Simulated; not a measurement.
# Calculations on GaSiNH₇Cl

Part 1: Relaxation

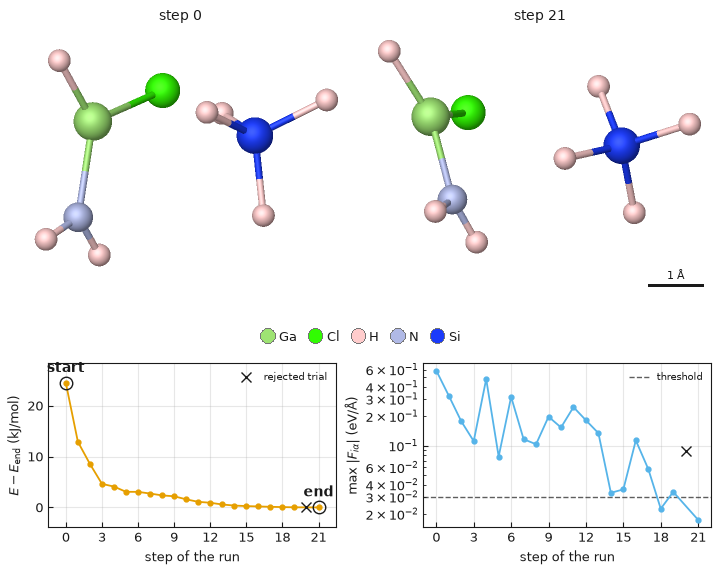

First and last geometry of a relaxation of GaSiNH7Cl, with the history of the run. Style: ball-and-stick. Shown at a tilt.

The run was meant to prepare an end point of a later path (reaction) calculation, from a guessed geometry; whether the relaxed structure still is that end point isn't judged here.

Level of theory: RHF/def2-SVP. Set-up: no spin polarisation; force threshold 0.03 eV/Å; at most 50 steps.

**Did the run converge, and what did it change?**

It converged. The energy falls by 24.5 kJ/mol in 20 accepted moves (21 points after the start). The largest force component goes from 0.59 to 0.017 eV/Å. The line search rejected the trial step at point 20 of the run, counted from 0. The forces were under the threshold at step 18 (counted from 0), but the run went on from there. The largest move after the best rigid fit is that of the Cl atom, 1.35 Å. By element the largest moves are Cl 1.35 Å, H 0.94 Å, Ga 0.62 Å, N 0.47 Å, Si 0.31 Å. Among the contacts that change: Ga–Si 3.536 → 4.382 Å, Cl–Ga 2.218 → 2.167 Å, H–Si 1.470 → 1.482 Å, Ga–N 1.800 → 1.807 Å. The run took 47 s on 2 threads of Arm Neoverse V2, with other jobs on the host, peak memory 0.27 GiB.

Limits of the set-up: the start holds two separate molecules, 2.5 Å apart at their closest, whose relative position is a soft coordinate and is computed without a dispersion correction; Hartree-Fock leaves out electron correlation.

Part 2: Relaxation

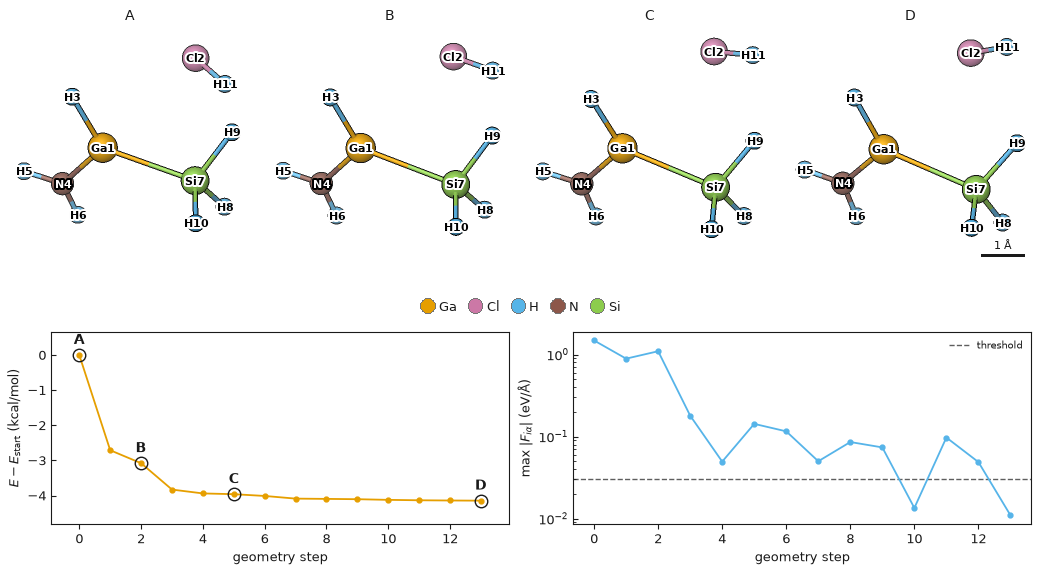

Frames of a relaxation of GaSiNH7Cl, marked on the history of the run. Style: ball-and-stick. Shown at a tilt.

The run was meant to prepare an end point of a later path (reaction) calculation, from a guessed geometry; whether the relaxed structure still is that end point isn't judged here.

Method: RHF/def2-SVP.

The input:
```yaml
crystal:
  periodic: [false, false, false]
  atoms:
    - { symbol: Ga, position_ang: [-0.124514, 0.538305, -0.386621] }
    - { symbol: Cl, position_ang: [-0.626264, -0.049198, 2.966233] }
    - { symbol: H, position_ang: [1.154983, -0.380466, -0.432004] }
    - { symbol: "N", position_ang: [-1.614105, -0.086558, -1.218244] }
    - { symbol: H, position_ang: [-1.68558, -0.993001, -1.637873] }
    - { symbol: H, position_ang: [-2.505805, 0.36825, -1.211128] }
    - { symbol: Si, position_ang: [-0.176347, 2.666717, 0.635287] }
    - { symbol: H, position_ang: [-1.535659, 3.017724, 1.131259] }
    - { symbol: H, position_ang: [0.722311, 2.698894, 1.826769] }
    - { symbol: H, position_ang: [0.274135, 3.765044, -0.25991] }
    - { symbol: H, position_ang: [-0.147254, 1.178189, 2.851532] }
basis:
  gaussian: { orbitals: def2-SVP }
hamiltonian:
  xc: hf
relax:
  f_tol: 0.03
  max_steps: 50
output:
  orbitals: {}
```

Launched with:
```bash
dft run input.yaml --threads 2 --pin off --max-ram 3072MiB --backend cpu --events-out ev --progress --plain --runs-dir out
```

What happens along the run?

Answer. Over 13 geometry steps the energy falls by 4.14 kcal/mol. The largest force component goes from 1.5 to 0.011 eV/Å. The forces were under the threshold at step 10 (counted from 0), but the run went on from there. H11 moves most after the best rigid fit: 0.88 Å. By element the largest moves are H 0.88 Å, Cl 0.23 Å, Si 0.22 Å, Ga 0.04 Å, N 0.03 Å. Some distances before and after: Ga1–Cl2 3.441 → 3.527 Å, Ga1–Si7 2.362 → 2.447 Å, Cl2–H11 1.323 → 1.274 Å. From step 0 to 2: H11 moves most (0.39 Å), energy −3.08 kcal/mol. From step 2 to 5: H11 moves most (0.37 Å), energy −0.88 kcal/mol. From step 5 to 13: H11 moves most (0.23 Å), energy −0.18 kcal/mol.

Limits of the set-up: Hartree-Fock leaves out electron correlation.

Part 3: Path

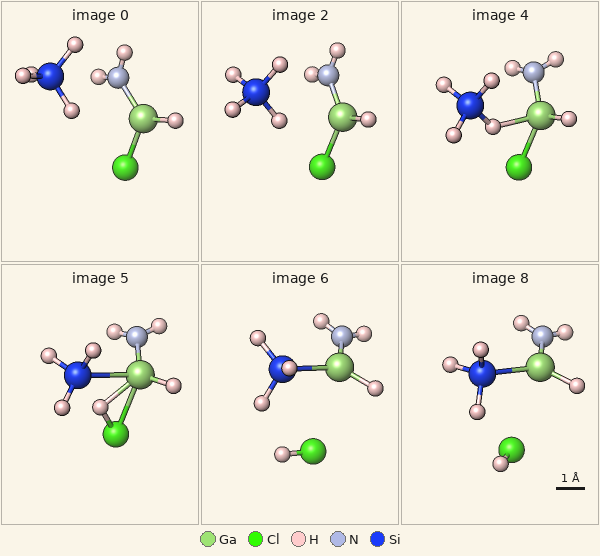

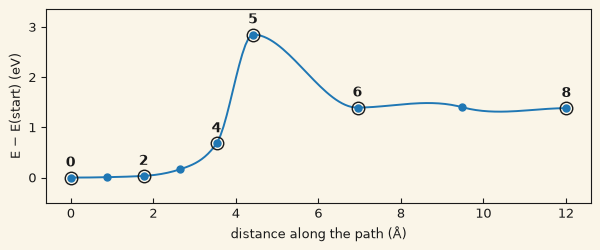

A nudged-elastic-band calculation for GaSiNH₇Cl, made up at the start of GaNH3Cl and SiH4. Images are numbered from 0 (start) to 8 (end). A ball-and-stick model, seen from a free direction.

All numbers below come from RHF/def2-SVP. Run with 7 movable images; climbing image; force threshold 0.05 eV/Å; iteration limit 60; starting path through a guess of the saddle point.

Q: Describe the mechanism and the energy profile.

A: The path has more than one stage, and so few images may leave a stage unresolved. Breaking: Cl–Ga (2.17 → 3.53 Å), H–Si (1.48 → 3.72 Å). Forming: Cl–H (4.44 → 1.27 Å), Ga–Si (4.38 → 2.45 Å). Forward barrier 2.85 eV, backward barrier 1.47 eV, with image 5 at the top; the reaction energy is +1.38 eV. The band converged in 31 iterations. The largest component of the band force went from 7.3 to 0.025 eV/Å. The climbing image converged on the top of the path. Its vibrational analysis gives one imaginary mode (1483i cm⁻¹), as a transition state must have.

Limits of the set-up: the start holds two separate molecules, 3.1 Å apart at their closest, whose relative position is a soft coordinate and is computed without a dispersion correction; Hartree-Fock leaves out electron correlation.

Cost: 6.5 min on 2 threads of Arm Neoverse V2 (shared host), peak memory 0.33 GiB.
